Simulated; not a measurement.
## C2H8FIn: molecular dynamics (part 1 of 2)

C2H8FIn, computed with RKS PBE0-D4/def2-SVP.

It belongs to a series of runs on one base structure; here: dynamics from the highest image of the converged band.

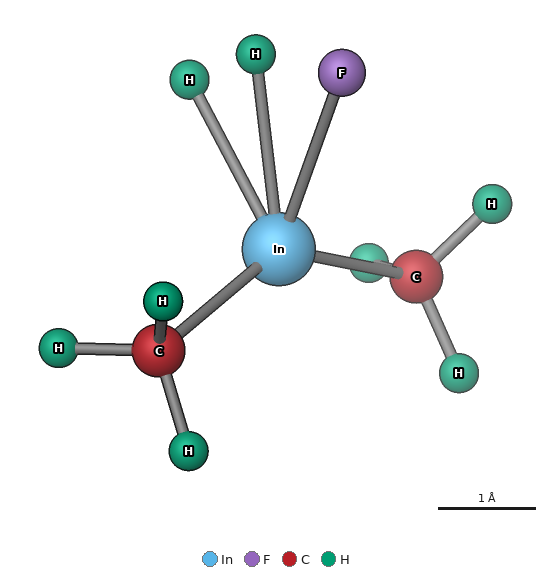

Fig. 1: The structure as given in the input (ball-and-stick view, seen at a tilt). Sticks mark near contacts. Bond lengths as drawn: C–H 1.10 Å, C–In 2.14 Å, F–In 2.22 Å and H–In 2.03 to 2.06 Å.

### Input file
```yaml
crystal:
  periodic: [false, false, false]
  atoms:
    - { symbol: In, position_ang: [-0.001954, 0.038181, 0.007734] }
    - { symbol: F, position_ang: [1.823983, 0.983875, -0.840547] }
    - { symbol: C, position_ang: [0.614894, -0.835475, 1.86304] }
    - { symbol: C, position_ang: [-1.323684, -0.241327, -1.653892] }
    - { symbol: H, position_ang: [1.093251, 1.75983, -0.306279] }
    - { symbol: H, position_ang: [0.261667, 2.041291, 0.20069] }
    - { symbol: H, position_ang: [1.707609, -0.746821, 1.943263] }
    - { symbol: H, position_ang: [0.154394, -0.281521, 2.694055] }
    - { symbol: H, position_ang: [0.325604, -1.892987, 1.933189] }
    - { symbol: H, position_ang: [-1.653865, -1.285449, -1.741585] }
    - { symbol: H, position_ang: [-2.205423, 0.403987, -1.528474] }
    - { symbol: H, position_ang: [-0.796575, 0.056318, -2.571392] }
basis:
  gaussian: { orbitals: def2-SVP }
hamiltonian:
  xc: pbe0
  dispersion: d4
md:
  timestep: 0.5
  n_steps: 64
  ensemble: nve
  temperature: 100.0
  initial_velocities: maxwell_boltzmann
  seed: 3546
```

Machine: 2 threads of AMD EPYC (Zen 3), 16 GiB of memory available, shared host.

Run as:
```bash
dft run input.yaml --threads 2 --pin off --max-ram 3072MiB --backend cpu --events-out ev --progress --plain --runs-dir out
```

### Output
```
Engine: dft, x86_64-unknown-linux-gnu
Functional definition: PBE0
  parameter a = 0.25
  parameter kappa = 0.804
  parameter beta = 0.06672455060314922
  exchange = (1 - a)*pbe_x(kappa = kappa, mu = beta*pi^2/3) + a*exact_x
  correlation = pbe_c(beta = beta)
1274 factors; integrals over basis functions are off by at most 3.9e-4 eV
mean field evaluation 1: about -10075.2571 eV, gradient 6.6e1 eV
mean field evaluation 2: about -10069.2212 eV, gradient 8.3e1 eV
mean field evaluation 4: about -10085.2245 eV, gradient 3.5e0 eV
mean field evaluation 8: about -10085.2726 eV, gradient 5.9e-2 eV
mean field evaluation 16: about -10085.2726 eV, gradient 5.1e-5 eV
mean field -10085.27259267 eV, -370.6269317373 hartree, gradient 5.1e-5 eV, S^2 0.000000; 0 other end points of the search recorded, 0 dependent functions left out
the calculation of the forces begins
reference -10085.27263083 eV, -370.6269331398 hartree; 25, 25 occupied and 83, 83 virtual orbitals, 1274 factors
md step     0: t =     0.00 fs  T =   100.0 K  F+E_penalty+E_count = -10085.43145948 eV  E_kin = 0.129260 eV  conserved = -10085.30219948 eV  (25 SCF iters)
these checks for a lower state are left out or cut short: starts, cluster_reference, orbital_swaps, neighbouring_geometries, increment
1274 factors; integrals over basis functions are off by at most 3.8e-4 eV
mean field -10085.26946283 eV, -370.6268167179 hartree, gradient 2.0e-5 eV, S^2 0.000000; 0 other end points of the search recorded, 0 dependent functions left out
[... from here on the field's lines of each further geometry are left out, up to the last ...]
md step     1: t =     0.50 fs  T =    97.6 K  F+E_penalty+E_count = -10085.42824203 eV  E_kin = 0.126094 eV  conserved = -10085.30214810 eV  (24 SCF iters)
md step     2: t =     1.00 fs  T =    90.9 K  F+E_penalty+E_count = -10085.41954346 eV  E_kin = 0.117558 eV  conserved = -10085.30198579 eV  (24 SCF iters)
md step     3: t =     1.50 fs  T =    82.1 K  F+E_penalty+E_count = -10085.40794378 eV  E_kin = 0.106179 eV  conserved = -10085.30176486 eV  (24 SCF iters)
md step     4: t =     2.00 fs  T =    73.8 K  F+E_penalty+E_count = -10085.39691773 eV  E_kin = 0.095354 eV  conserved = -10085.30156391 eV  (24 SCF iters)
md step     5: t =     2.50 fs  T =    68.2 K  F+E_penalty+E_count = -10085.38961226 eV  E_kin = 0.088155 eV  conserved = -10085.30145723 eV  (24 SCF iters)
md step     6: t =     3.00 fs  T =    66.7 K  F+E_penalty+E_count = -10085.38770077 eV  E_kin = 0.086219 eV  conserved = -10085.30148194 eV  (24 SCF iters)
md step     7: t =     3.50 fs  T =    69.0 K  F+E_penalty+E_count = -10085.39081215 eV  E_kin = 0.089191 eV  conserved = -10085.30162098 eV  (25 SCF iters)
md step     8: t =     4.00 fs  T =    73.5 K  F+E_penalty+E_count = -10085.39678783 eV  E_kin = 0.094975 eV  conserved = -10085.30181312 eV  (24 SCF iters)
md step     9: t =     4.50 fs  T =    77.9 K  F+E_penalty+E_count = -10085.40262127 eV  E_kin = 0.100639 eV  conserved = -10085.30198228 eV  (24 SCF iters)
md step    10: t =     5.00 fs  T =    80.1 K  F+E_penalty+E_count = -10085.40563781 eV  E_kin = 0.103569 eV  conserved = -10085.30206902 eV  (24 SCF iters)
md step    11: t =     5.50 fs  T =    79.2 K  F+E_penalty+E_count = -10085.40443571 eV  E_kin = 0.102388 eV  conserved = -10085.30204814 eV  (24 SCF iters)
md step    12: t =     6.00 fs  T =    75.3 K  F+E_penalty+E_count = -10085.39929891 eV  E_kin = 0.097368 eV  conserved = -10085.30193105 eV  (24 SCF iters)
md step    13: t =     6.50 fs  T =    69.8 K  F+E_penalty+E_count = -10085.39203293 eV  E_kin = 0.090276 eV  conserved = -10085.30175738 eV  (25 SCF iters)
md step    14: t =     7.00 fs  T =    64.8 K  F+E_penalty+E_count = -10085.38534931 eV  E_kin = 0.083768 eV  conserved = -10085.30158112 eV  (24 SCF iters)
md step    15: t =     7.50 fs  T =    62.3 K  F+E_penalty+E_count = -10085.38201109 eV  E_kin = 0.080555 eV  conserved = -10085.30145616 eV  (24 SCF iters)
md step    16: t =     8.00 fs  T =    63.9 K  F+E_penalty+E_count = -10085.38397830 eV  E_kin = 0.082557 eV  conserved = -10085.30142141 eV  (25 SCF iters)
md step    17: t =     8.50 fs  T =    69.9 K  F+E_penalty+E_count = -10085.39179201 eV  E_kin = 0.090303 eV  conserved = -10085.30148927 eV  (25 SCF iters)
md step    18: t =     9.00 fs  T =    79.5 K  F+E_penalty+E_count = -10085.40438079 eV  E_kin = 0.102740 eV  conserved = -10085.30164080 eV  (25 SCF iters)
md step    19: t =     9.50 fs  T =    90.9 K  F+E_penalty+E_count = -10085.41936064 eV  E_kin = 0.117530 eV  conserved = -10085.30183087 eV  (24 SCF iters)
md step    20: t =    10.00 fs  T =   101.9 K  F+E_penalty+E_count = -10085.43374887 eV  E_kin = 0.131748 eV  conserved = -10085.30200106 eV  (27 SCF iters)
md step    21: t =    10.50 fs  T =   110.5 K  F+E_penalty+E_count = -10085.44488631 eV  E_kin = 0.142790 eV  conserved = -10085.30209668 eV  (32 SCF iters)
md step    22: t =    11.00 fs  T =   115.4 K  F+E_penalty+E_count = -10085.45129718 eV  E_kin = 0.149214 eV  conserved = -10085.30208366 eV  (31 SCF iters)
md step    23: t =    11.50 fs  T =   117.0 K  F+E_penalty+E_count = -10085.45321683 eV  E_kin = 0.151255 eV  conserved = -10085.30196189 eV  (32 SCF iters)
md step    24: t =    12.00 fs  T =   116.7 K  F+E_penalty+E_count = -10085.45257994 eV  E_kin = 0.150809 eV  conserved = -10085.30177060 eV  (30 SCF iters)
md step    25: t =    12.50 fs  T =   116.7 K  F+E_penalty+E_count = -10085.45239700 eV  E_kin = 0.150817 eV  conserved = -10085.30157964 eV  (31 SCF iters)
md step    26: t =    13.00 fs  T =   119.3 K  F+E_penalty+E_count = -10085.45566655 eV  E_kin = 0.154202 eV  conserved = -10085.30146476 eV  (31 SCF iters)
md step    27: t =    13.50 fs  T =   125.9 K  F+E_penalty+E_count = -10085.46421009 eV  E_kin = 0.162736 eV  conserved = -10085.30147433 eV  (32 SCF iters)
md step    28: t =    14.00 fs  T =   136.4 K  F+E_penalty+E_count = -10085.47793314 eV  E_kin = 0.176328 eV  conserved = -10085.30160541 eV  (32 SCF iters)
md step    29: t =    14.50 fs  T =   149.4 K  F+E_penalty+E_count = -10085.49487270 eV  E_kin = 0.193069 eV  conserved = -10085.30180370 eV  (31 SCF iters)
md step    30: t =    15.00 fs  T =   162.5 K  F+E_penalty+E_count = -10085.51202734 eV  E_kin = 0.210038 eV  conserved = -10085.30198886 eV  (30 SCF iters)
md step    31: t =    15.50 fs  T =   173.7 K  F+E_penalty+E_count = -10085.52658817 eV  E_kin = 0.224498 eV  conserved = -10085.30209016 eV  (31 SCF iters)
md step    32: t =    16.00 fs  T =   181.8 K  F+E_penalty+E_count = -10085.53702879 eV  E_kin = 0.234955 eV  conserved = -10085.30207423 eV  (32 SCF iters)
md step    33: t =    16.50 fs  T =   187.0 K  F+E_penalty+E_count = -10085.54362760 eV  E_kin = 0.241674 eV  conserved = -10085.30195389 eV  (31 SCF iters)
md step    34: t =    17.00 fs  T =   190.7 K  F+E_penalty+E_count = -10085.54827901 eV  E_kin = 0.246501 eV  conserved = -10085.30177800 eV  (31 SCF iters)
md step    35: t =    17.50 fs  T =   195.1 K  F+E_penalty+E_count = -10085.55374016 eV  E_kin = 0.252130 eV  conserved = -10085.30161032 eV  (32 SCF iters)
md step    36: t =    18.00 fs  T =   202.0 K  F+E_penalty+E_count = -10085.56264115 eV  E_kin = 0.261136 eV  conserved = -10085.30150563 eV  (31 SCF iters)
md step    37: t =    18.50 fs  T =   212.9 K  F+E_penalty+E_count = -10085.57662400 eV  E_kin = 0.275130 eV  conserved = -10085.30149379 eV  (30 SCF iters)
md step    38: t =    19.00 fs  T =   227.7 K  F+E_penalty+E_count = -10085.59587169 eV  E_kin = 0.294298 eV  conserved = -10085.30157359 eV  (27 SCF iters)
md step    39: t =    19.50 fs  T =   245.6 K  F+E_penalty+E_count = -10085.61912351 eV  E_kin = 0.317406 eV  conserved = -10085.30171763 eV  (32 SCF iters)
md step    40: t =    20.00 fs  T =   264.8 K  F+E_penalty+E_count = -10085.64410658 eV  E_kin = 0.342223 eV  conserved = -10085.30188339 eV  (32 SCF iters)
md step    41: t =    20.50 fs  T =   283.3 K  F+E_penalty+E_count = -10085.66821220 eV  E_kin = 0.366187 eV  conserved = -10085.30202534 eV  (32 SCF iters)
md step    42: t =    21.00 fs  T =   299.5 K  F+E_penalty+E_count = -10085.68921891 eV  E_kin = 0.387112 eV  conserved = -10085.30210657 eV  (31 SCF iters)
md step    43: t =    21.50 fs  T =   312.4 K  F+E_penalty+E_count = -10085.70588198 eV  E_kin = 0.403776 eV  conserved = -10085.30210644 eV  (32 SCF iters)
md step    44: t =    22.00 fs  T =   322.0 K  F+E_penalty+E_count = -10085.71825270 eV  E_kin = 0.416225 eV  conserved = -10085.30202751 eV  (31 SCF iters)
md step    45: t =    22.50 fs  T =   329.4 K  F+E_penalty+E_count = -10085.72762833 eV  E_kin = 0.425731 eV  conserved = -10085.30189697 eV  (32 SCF iters)
md step    46: t =    23.00 fs  T =   336.0 K  F+E_penalty+E_count = -10085.73611651 eV  E_kin = 0.434357 eV  conserved = -10085.30175971 eV  (31 SCF iters)
md step    47: t =    23.50 fs  T =   343.7 K  F+E_penalty+E_count = -10085.74592754 eV  E_kin = 0.444264 eV  conserved = -10085.30166318 eV  (31 SCF iters)
md step    48: t =    24.00 fs  T =   353.5 K  F+E_penalty+E_count = -10085.75863494 eV  E_kin = 0.456996 eV  conserved = -10085.30163903 eV  (31 SCF iters)
md step    49: t =    24.50 fs  T =   365.9 K  F+E_penalty+E_count = -10085.77467483 eV  E_kin = 0.472982 eV  conserved = -10085.30169300 eV  (32 SCF iters, 3 dispersion substeps)
md step    50: t =    25.00 fs  T =   380.2 K  F+E_penalty+E_count = -10085.79323192 eV  E_kin = 0.491422 eV  conserved = -10085.30181008 eV  (32 SCF iters, 3 dispersion substeps)
md step    51: t =    25.50 fs  T =   394.9 K  F+E_penalty+E_count = -10085.81246882 eV  E_kin = 0.510508 eV  conserved = -10085.30196060 eV  (32 SCF iters, 3 dispersion substeps)
md step    52: t =    26.00 fs  T =   408.4 K  F+E_penalty+E_count = -10085.82999392 eV  E_kin = 0.527889 eV  conserved = -10085.30210475 eV  (32 SCF iters, 3 dispersion substeps)
md step    53: t =    26.50 fs  T =   418.8 K  F+E_penalty+E_count = -10085.84350583 eV  E_kin = 0.541311 eV  conserved = -10085.30219444 eV  (32 SCF iters, 3 dispersion substeps)
md step    54: t =    27.00 fs  T =   425.0 K  F+E_penalty+E_count = -10085.85155506 eV  E_kin = 0.549366 eV  conserved = -10085.30218858 eV  (32 SCF iters, 3 dispersion substeps)
md step    55: t =    27.50 fs  T =   427.1 K  F+E_penalty+E_count = -10085.85418855 eV  E_kin = 0.552113 eV  conserved = -10085.30207587 eV  (31 SCF iters, 3 dispersion substeps)
md step    56: t =    28.00 fs  T =   426.5 K  F+E_penalty+E_count = -10085.85312391 eV  E_kin = 0.551235 eV  conserved = -10085.30188871 eV  (26 SCF iters, 3 dispersion substeps)
md step    57: t =    28.50 fs  T =   425.2 K  F+E_penalty+E_count = -10085.85124569 eV  E_kin = 0.549552 eV  conserved = -10085.30169393 eV  (32 SCF iters, 3 dispersion substeps)
md step    58: t =    29.00 fs  T =   425.5 K  F+E_penalty+E_count = -10085.85156963 eV  E_kin = 0.550005 eV  conserved = -10085.30156418 eV  (30 SCF iters, 3 dispersion substeps)
md step    59: t =    29.50 fs  T =   429.0 K  F+E_penalty+E_count = -10085.85610707 eV  E_kin = 0.554558 eV  conserved = -10085.30154900 eV  (31 SCF iters, 3 dispersion substeps)
md step    60: t =    30.00 fs  T =   435.9 K  F+E_penalty+E_count = -10085.86509031 eV  E_kin = 0.563434 eV  conserved = -10085.30165635 eV  (31 SCF iters, 3 dispersion substeps)
md step    61: t =    30.50 fs  T =   444.8 K  F+E_penalty+E_count = -10085.87684474 eV  E_kin = 0.574994 eV  conserved = -10085.30185098 eV  (31 SCF iters, 3 dispersion substeps)
md step    62: t =    31.00 fs  T =   453.6 K  F+E_penalty+E_count = -10085.88834360 eV  E_kin = 0.586279 eV  conserved = -10085.30206499 eV  (32 SCF iters, 3 dispersion substeps)
md step    63: t =    31.50 fs  T =   459.6 K  F+E_penalty+E_count = -10085.89627610 eV  E_kin = 0.594057 eV  conserved = -10085.30221874 eV  (31 SCF iters, 3 dispersion substeps)
the calculation of the forces begins
reference -10085.74298820 eV, -370.6442184542 hartree; 25, 25 occupied and 83, 83 virtual orbitals, 1274 factors
1274 factors; integrals over basis functions are off by at most 4.1e-4 eV
mean field evaluation 512: about -10085.7429 eV, gradient 4.1e-5 eV
mean field -10085.74294977 eV, -370.6442170418 hartree, gradient 6.5e-6 eV, S^2 0.000000; 1 other end points of the search recorded, 0 dependent functions left out
the calculation of the forces begins
reference -10085.74298820 eV, -370.6442184542 hartree; 25, 25 occupied and 83, 83 virtual orbitals, 1274 factors
md step    64: t =    32.00 fs  T =   461.1 K  F+E_penalty+E_count = -10085.89829130 eV  E_kin = 0.596041 eV  conserved = -10085.30225066 eV  (27 SCF iters, 3 dispersion substeps)
```

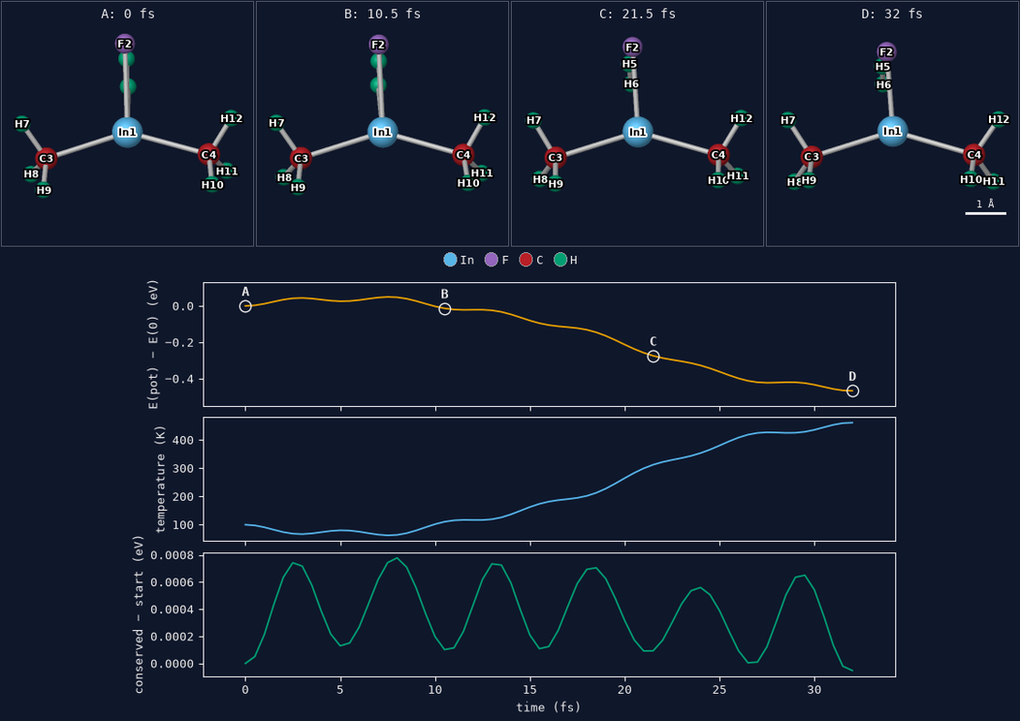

Fig. 2: Frames of the molecular dynamics (ball-and-stick, seen at a tilt) above the curves, on which the letters mark them. The trajectory kept here has 65 frames over 32 fs. The temperature starts at 100 K, ranges from 62 to 461 K and averages 341 K over the second half. The potential energy ends 0.467 eV below its first value. The conserved quantity stays within 0.00083 eV. After an unweighted best fit of the last frame on the first, the root-mean-square displacement is 0.37 Å, and H6 has moved furthest (0.79 Å).

```
Total energy: -10085.89832974 eV, -370.6499271505 hartree
Atom 0 at     0.015221     0.056054    -0.015259 Å, force     0.374910    -0.322667    -0.286623 eV/Å
Atom 1 at     1.727129     0.796820    -0.748299 Å, force    -0.177100     0.146062     0.014803 eV/Å
Atom 2 at     0.660861    -0.804093     1.832851 Å, force    -0.134621    -0.023804     0.587680 eV/Å
Atom 3 at    -1.346776    -0.254446    -1.643456 Å, force    -0.371594    -0.055374     0.268973 eV/Å
Atom 4 at     0.681608     2.549265     0.339909 Å, force     0.153051    -0.035643    -0.102836 eV/Å
Atom 5 at     0.099411     2.853877     0.724472 Å, force    -0.132203     0.024137     0.080227 eV/Å
Atom 6 at     1.726409    -0.542309     1.937060 Å, force    -0.124753     0.051902     0.004509 eV/Å
Atom 7 at     0.107593    -0.490675     2.741432 Å, force     0.148001     0.029357    -0.322441 eV/Å
Atom 8 at     0.583034    -1.902729     1.772731 Å, force    -0.039446     0.062354    -0.103066 eV/Å
Atom 9 at    -1.439145    -1.346201    -1.679348 Å, force     0.070107    -0.260175    -0.120901 eV/Å
Atom 10 at    -2.379389     0.113076    -1.516772 Å, force     0.262891     0.232958    -0.006549 eV/Å
Atom 11 at    -0.896271     0.092372    -2.580269 Å, force    -0.029244     0.150894    -0.013777 eV/Å
Dipole moment:    -0.662841    -0.205913     0.284063 e Å
```

### Trajectory as extended XYZ (Å, eV, eV/Å), 18 of the 65 frames kept, from step=0 to step=64
```
12
Properties=species:S:1:pos:R:3:forces:R:3 step=0 time_fs=0.0 energy=-10085.43146 temperature=100.0
In   -0.0020    0.0382    0.0077    0.0010  -0.0039  -0.0027
F     1.8240    0.9839   -0.8405    0.0008  -0.0014   0.0001
C     0.6149   -0.8355    1.8630   -0.0013  -0.0009   0.0002
C    -1.3237   -0.2413   -1.6539   -0.0005   0.0017   0.0005
H     1.0933    1.7598   -0.3063    0.0014   0.0023   0.0003
H     0.2617    2.0413    0.2007   -0.0032   0.0018   0.0012
H     1.7076   -0.7468    1.9433   -0.0002  -0.0005  -0.0001
H     0.1544   -0.2815    2.6941    0.0008   0.0006  -0.0002
H     0.3256   -1.8930    1.9332    0.0005   0.0014   0.0000
H    -1.6539   -1.2854   -1.7416   -0.0002  -0.0002   0.0001
H    -2.2054    0.4040   -1.5285    0.0015   0.0005   0.0002
H    -0.7966    0.0563   -2.5714   -0.0005  -0.0014   0.0005
```

Timing: the PBE0-D4/def2-SVP dynamics run behind this (12 atoms in its input) needed 3.5 min (wall time) on 2 threads of AMD EPYC 7R43 (Zen 3). The machine was shared, so the time is rough. The program was a development build.
